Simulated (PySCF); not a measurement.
C5H13OSi (SMILES CCC(CC)O[SiH2]) (doublet)

```xyz
20

C     1.2740   -2.0167    0.3895
C     0.1123   -1.3241   -0.3122
C     0.1079    0.1810   -0.0450
C    -1.1160    0.8888   -0.6322
C    -2.4164    0.5589    0.0893
O     1.2703    0.7322   -0.6347
Si    2.2931    1.8350   -0.0504
H     2.2181   -1.5916    0.0581
H     1.1971   -1.8911    1.4681
H     1.2739   -3.0806    0.1646
H    -0.8311   -1.7498    0.0317
H     0.1906   -1.4781   -1.3901
H     0.1337    0.3539    1.0408
H    -1.1947    0.6274   -1.6891
H    -0.9316    1.9642   -0.5714
H    -3.2257    1.1680   -0.3060
H    -2.6853   -0.4860   -0.0414
H    -2.3241    0.7604    1.1544
H     2.9457    1.3982    1.1791
H     1.7032    3.1607    0.0939
```

Geometry: GFN2-xTB.

Theory: UKS B3LYP, pcH-1 on C H O Si, non-relativistic, mean-field spin-orbit, GIAO (PySCF 2.14.0, density-fitted response routines).

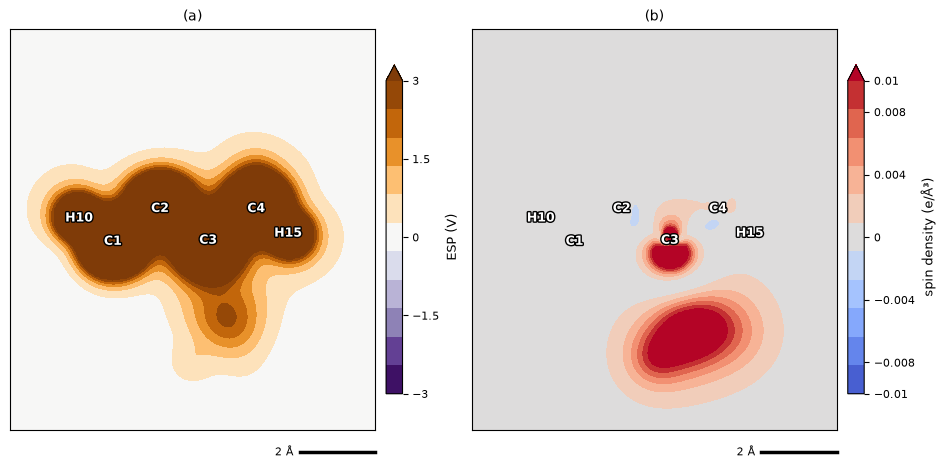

Figure 1. (a) electrostatic potential; (b) spin density (α minus β) on the plane of atoms C2, C1 and H10.

### Read the bonding off the picture.

The plane passes through C and H nuclei.
The unpaired spin (1 electron) lies mostly on Si7 (about 0.8), in electrons by Hirshfeld's partition.
The potential has no marked negative region in this plane.

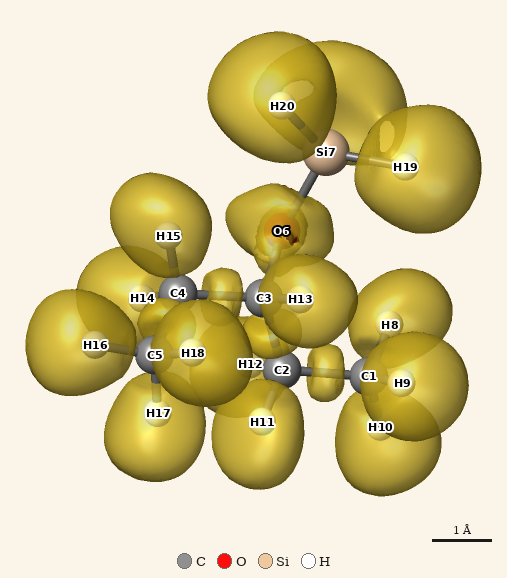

Figure 2. Isosurface of the electron localisation function at 0.75 (yellow), seen at a tilt. Only the valence region is drawn (cores and ρ < 0.01 e/Å³ removed).

### Identify the bonds, lone pairs and shells in this picture.

The surface consists of four regions between bonded C–C atoms (shared pairs), eleven regions around hydrogen nuclei, one region on O in which the atom's valence shell and bonds are merged and one joined region spread over several atoms (H, Si), in which their bonds and any lone pairs are merged. Along the contacts the grid gives the following. C–O (1.42 Å): the ELF peaks at about 0.90 between the atoms: a shared but strongly polarised pair. C–C (1.52 Å): the ELF peaks at about 0.95 between the atoms, as expected for a covalent bond.

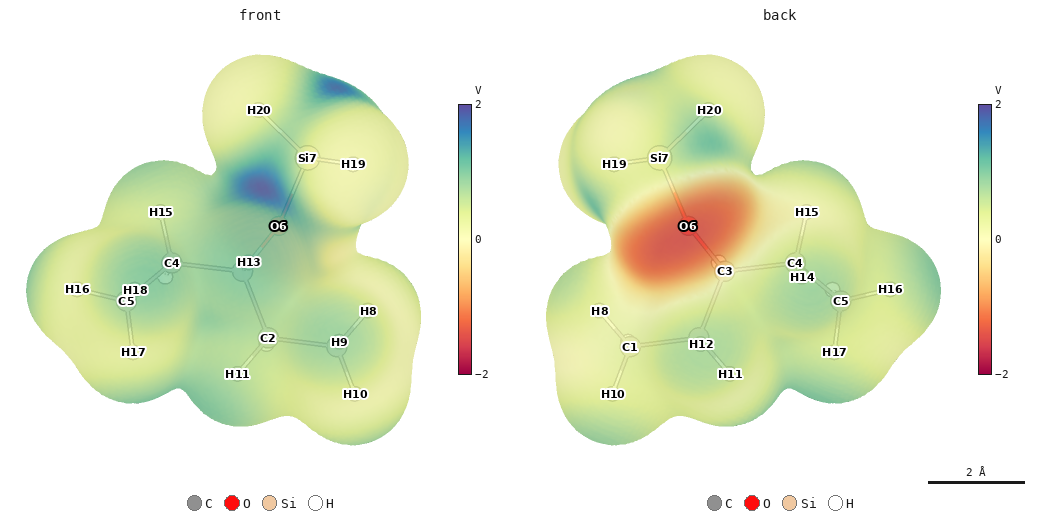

Figure 3. The molecular electrostatic potential painted on the density surface at 0.004 e/bohr³, seen from the front and from behind; red is negative and blue positive.

### Describe the electrostatic potential map.

The most negative region (about −1.4 V, or −32 kcal/mol for a unit charge) lies over O6, the most positive (about +1.7 V, or +39 kcal/mol for a unit charge) over Si7. O6 is a likely acceptor of a hydrogen bond.

The PySCF run behind this (20 atoms in its input) took 2 min on one thread of Arm Neoverse V2, with a peak memory of 0.97 GiB. The host was shared with other jobs, which can slow a run.
